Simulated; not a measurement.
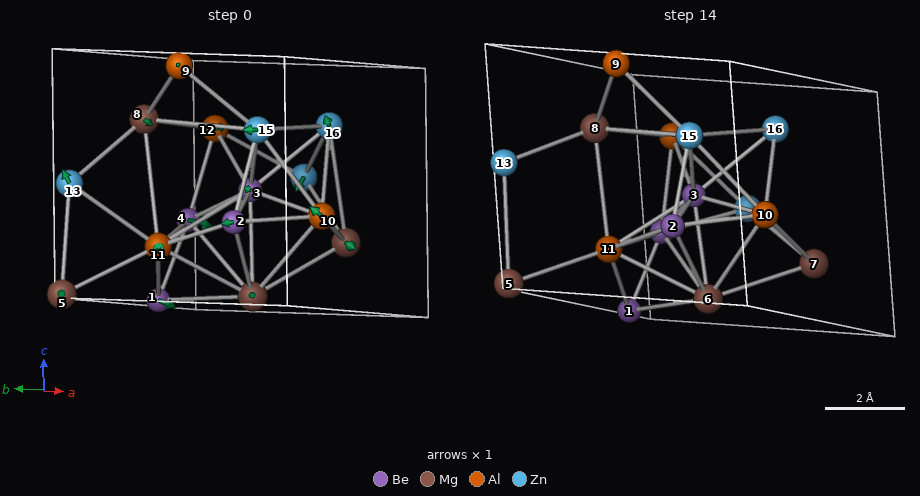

The structure of crystalline MgBeAlZn (a generated structure, set up in P1) (coarse preliminary run) before (left) and after (right) a relaxation, at one scale. The green arrows give the displacements (the part carried along by the change of the cell is left out), at their true length.

A ball-and-stick model of the cell of the calculation, seen from a free direction.

Case: elements placed on the bcc lattice at random, relaxed further on a centred mesh.

Computed with an electronic-structure code, DFT PBE, scalar-relativistic, plane waves, PAW. (plane-wave cutoff 420 eV; k-point mesh 3 × 4 × 3; occupations gaussian; smearing width 0.1 eV; no spin polarisation; cell and atoms relaxed; force threshold 0.04 eV/Å; at most 25 steps)

Summarise the run.

Answer. After 12 accepted moves (14 points after the start) the energy has fallen by 43.0 meV per atom. Largest force component: 0.27 eV/Å at the start, 0.016 eV/Å at the end. Pressure: 0.41 GPa at the start and 0.04 GPa at the end. The line search rejected the trial step at point 12 of the run. At 1 point the geometry stayed and the basis and grid were re-selected for the new cell (energy shift of 0.4 meV per atom at most each time). The largest move relative to the cell is that of a Be atom, 0.70 Å along [3 −2 0]. By element the largest moves are Be 0.70 Å, Al 0.61 Å, Zn 0.50 Å, Mg 0.48 Å. The volume changes by +1.8 %, with a 6.594 → 6.702 Å (+1.6 %), b 6.310 → 6.614 Å (+4.8 %), c 6.367 → 6.262 Å (−1.6 %), α 86.8° → 82.4°, β 91.2° → 99.8°, γ 103.4° → 106.0°. Some distances before and after: Al–Be 2.635 → 3.872 Å, Be–Zn 3.394 → 2.369 Å, Al–Mg 4.226 → 3.215 Å, Al–Zn 2.886 → 3.752 Å. Bond angles that change, for instance: Al–Be–Zn 175.1° → 138.0°, Mg–Be–Al 110.4° → 79.0°, Be–Be–Mg 168.0° → 137.5°. The space group stays P1 (No. 1). The run took 5.6 min on 4 threads of Intel(R) Xeon(R) Processor @ 2.50GHz (Skylake/Cascade Lake), with other jobs on the host, peak memory 0.93 GiB.
